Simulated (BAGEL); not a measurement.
**triplet CSeO at 5 levels**

Aim: a comparison of 5 runs (ROHF/6-31G*, UHF/6-31G*, ROHF/def2-TZVP, UHF/def2-TZVP, FCI/STO-3G) of triplet CSeO. 

Program for the calculation: BAGEL 1.2.2.

## Step 1: Starting point

CSeO has 3 atoms, charge 0, and is taken as a triplet. As SMILES of the parent species, `O=C=[Se]`. The coordinates come from a PBE0-D4/def2-TZVP relaxation. That shape belongs to the parent species and isn't relaxed for this state.

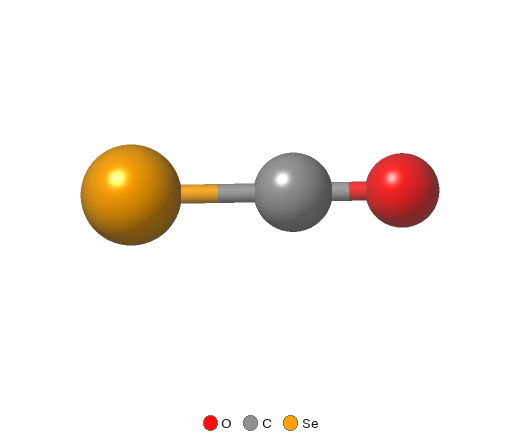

Viewed from a chosen angle; oxygen red, carbon grey, selenium orange.

## Step 2: A single-point energy at ROHF/6-31G(d) (density fitting with cc-pvqz-jkfit, spherical functions) (run 1)

File job.json:

```json
{ "bagel" : [

{
  "title" : "molecule",
  "basis" : "6-31gs.json",
  "df_basis" : "cc-pvqz-jkfit",
  "angstrom" : "true",
  "geometry" : [
    { "atom" : "O", "xyz" : [   -0.819960,    0.994920,   -0.346520 ] },
    { "atom" : "C", "xyz" : [   -0.114120,    0.138480,   -0.048230 ] },
    { "atom" : "Se", "xyz" : [    0.934090,   -1.133390,    0.394750 ] }
  ]
},
{ "title" : "rohf", "nopen" : 2 },
{ "title" : "print", "file" : "orbitals.molden", "orbitals" : "true" }

]}
```

The basis set 6-31G* is read from a file made from the Basis Set Exchange's data (not shown).

Run with:

```sh
BAGEL_NUM_THREADS=1 BAGEL job.json > job.out
```

The program printed:

```text
* using 1 threads per process

  ===============================================================
  ===============================================================

  *** Geometry ***

  { "atom" : "O", "xyz" : [     -1.549500,      1.880126,     -0.654828 ] },
  { "atom" : "C", "xyz" : [     -0.215656,      0.261689,     -0.091141 ] },
  { "atom" : "Se", "xyz" : [      1.765174,     -2.141797,      0.745969 ] },

  Number of auxiliary basis functions:      430

  Since a DF basis is specified, we compute 2- and 3-index integrals:
    o Being stored without compression. Storage requirement is 0.012 GB

  Number of basis functions:       60
  Number of electrons      :       48

    * METHOD: MOLECULE                             0.14

  *** Open-shell HF ***

  === Nuclear Repulsion ===
   135.7572335533

      * DIIS with orbital gradients will be used.

  === ROHF iteration (6-31gs.json) ===
      0      -2511.97074791          0.04243838           0.07
      1      -2512.02361973          0.04021314           0.07
      2      -2512.05707233          0.03228414           0.07
      3      -2512.12360371          0.00181049           0.07
      4      -2512.12388338          0.00073343           0.07
      5      -2512.12400411          0.00027650           0.07
[... 17 lines of this table left out ...]
     23      -2512.12433492          0.00000001           0.07
     24      -2512.12433492          0.00000001           0.07
    * SCF iteration converged.

    * S^2 (ROHF) is 2.0000

    * Permanent dipole moment:
           (   -0.643543,     0.780858,    -0.271965) a.u.

    * METHOD: ROHF                                 1.90

    * METHOD: PRINT                                0.01

  ===============================================================
```

It took 2.3 s on 1 thread of Arm Neoverse V2, shared host; peak memory 0.081 GiB.

## Step 3: The energy at UHF/6-31G(d) (density fitting with cc-pvqz-jkfit, spherical functions) (run 2)

File input.json:

```json
{ "bagel" : [

{
  "title" : "molecule",
  "basis" : "6-31gs.json",
  "df_basis" : "cc-pvqz-jkfit",
  "angstrom" : true,
  "geometry" : [
    { "atom" : "O", "xyz" : [      -0.819960,       0.994920,      -0.346520 ] },
    { "atom" : "C", "xyz" : [      -0.114120,       0.138480,      -0.048230 ] },
    { "atom" : "Se", "xyz" : [       0.934090,      -1.133390,       0.394750 ] }
  ]
},

{
  "title" : "uhf",
  "nopen" : 2
},

{
  "title" : "print",
  "file" : "orbitals.molden",
  "orbitals" : true
}

]}
```

The basis set 6-31G* is read from a file made from the Basis Set Exchange's data (not shown).

Run with:

```sh
BAGEL_NUM_THREADS=1 BAGEL input.json > input.out
```

The program printed:

```text
* using 1 threads per process

  ===============================================================
  ===============================================================

  *** Geometry ***

  { "atom" : "O", "xyz" : [     -1.549500,      1.880126,     -0.654828 ] },
  { "atom" : "C", "xyz" : [     -0.215656,      0.261689,     -0.091141 ] },
  { "atom" : "Se", "xyz" : [      1.765174,     -2.141797,      0.745969 ] },

  Number of auxiliary basis functions:      430

  Since a DF basis is specified, we compute 2- and 3-index integrals:
    o Being stored without compression. Storage requirement is 0.012 GB

  Number of basis functions:       60
  Number of electrons      :       48

    * METHOD: MOLECULE                             0.14

  *** Open-shell HF ***

  === Nuclear Repulsion ===
   135.7572335533

      * DIIS with orbital gradients will be used.

  === UHF iteration (6-31gs.json) ===
      0      -2511.97074791          0.04243838           0.07
      1      -2512.03380750          0.03960506           0.07
      2      -2512.07154236          0.03110555           0.07
      3      -2512.13283964          0.00171132           0.07
      4      -2512.13362027          0.00071003           0.07
      5      -2512.13380927          0.00033401           0.07
[... 25 lines of this table left out ...]
     31      -2512.13417753          0.00000001           0.06
     32      -2512.13417753          0.00000001           0.07
    * SCF iteration converged.

    * S^2 (UHF) is 2.0232

    * Permanent dipole moment:
           (   -0.636955,     0.772864,    -0.269181) a.u.

    * METHOD: UHF                                  2.38

    * METHOD: PRINT                                0.01

  ===============================================================
```

It took 2.8 s on 1 thread of Arm Neoverse V2, shared host; peak memory 0.081 GiB.

Runs 3 to 4 aren't shown in full; the table further down has their settings and results.

## Step 4: A single-point energy at FCI/STO-3G (density fitting with cc-pvqz-jkfit) (run 5)

File fci.json:

```json
{ "bagel" : [

{
  "title" : "molecule",
  "basis" : "sto-3g",
  "df_basis" : "cc-pvqz-jkfit",
  "angstrom" : "true",
  "geometry" : [
    { "atom" : "O", "xyz" : [   -0.819960,    0.994920,   -0.346520 ] },
    { "atom" : "C", "xyz" : [   -0.114120,    0.138480,   -0.048230 ] },
    { "atom" : "Se", "xyz" : [    0.934090,   -1.133390,    0.394750 ] }
  ]
},
{
  "title" : "hf"
},
{
  "title" : "fci",
  "nstate" : 1,
  "ncore" : 11,
  "nspin" : 2
}

]}
```

Run with:

```sh
BAGEL_NUM_THREADS=1 BAGEL fci.json > fci.out
```

The program printed:

```text
* using 1 threads per process

  ===============================================================
  ===============================================================

  *** Geometry ***

  { "atom" : "O", "xyz" : [     -1.549500,      1.880126,     -0.654828 ] },
  { "atom" : "C", "xyz" : [     -0.215656,      0.261689,     -0.091141 ] },
  { "atom" : "Se", "xyz" : [      1.765174,     -2.141797,      0.745969 ] },

  Number of auxiliary basis functions:      430

[... 21 lines left out ...]
    * SCF iteration converged.
[... 1 line left out ...]
    * Permanent dipole moment:
[... 75 lines left out ...]
     * ci vector, state   0, <S^2> = 2.0000
       22222222222a2.a..     0.6099297989
       222222222222aa...     0.6099278227
       222222222222a.a..     0.2333683978
       22222222222a2a...    -0.2333678586
       22222222222aaba..    -0.0913200312
       22222222222abaa..    -0.0913199856
       22222222222baaa..     0.0913197518
       22222222222aaab..     0.0913197062
       2222222222aa2.ab.     0.0701122233
       2222222222a2aa.b.     0.0701120006
       222222222.2a22a..     0.0672384492
       22222222.222aa2..    -0.0672381874
       22222222a2222.a..     0.0668379815
       222222222a222a...    -0.0668378782

    * METHOD: FCI                                575.21

  ===============================================================
```

Wall time 9.6 min (1 thread of Arm Neoverse V2, shared host); peak memory 11 GiB.

## Step 5: Overview of the runs

| run | level | start charge | start multiplicity | number of roots | energy (Eh) | dipole moment (D) | ⟨S²⟩ | wall time |
| --- | --- | --- | --- | --- | --- | --- | --- | --- |
| 1 | ROHF/6-31G* (density fitting with cc-pvqz-jkfit, spherical functions) | – | – | – | -2512.124335 | 2.66 | 2.000 | 2.3 s |
| 2 | UHF/6-31G* (density fitting with cc-pvqz-jkfit, spherical functions) | – | – | – | -2512.134178 | 2.64 | 2.023 | 2.8 s |
| 3 | ROHF/def2-TZVP (density fitting with cc-pvqz-jkfit) | – | – | – | -2512.484063 | 2.56 | 2.000 | 5.1 s |
| 4 | UHF/def2-TZVP (density fitting with cc-pvqz-jkfit) | – | – | – | -2512.495816 | 2.54 | 2.030 | 6 s |
| 5 | FCI/STO-3G (density fitting with cc-pvqz-jkfit) | 0 | 1 | 1 | -2484.779652 | – | – | 9.6 min |

## Step 6: Summary of results

| quantity | value |
| --- | --- |
| run 5: total energy | -2484.77965 Eh |

In words: Among the runs that give it from their own density at one geometry, the dipole moment runs from 2.54 D (UHF/def2-TZVP) to 2.66 D (ROHF/6-31G*). The two ends differ in method and basis. In run 5 the basis is minimal, so dipoles, gaps and forces are rough. All runs together took 9.9 min, the longest 9.6 min.
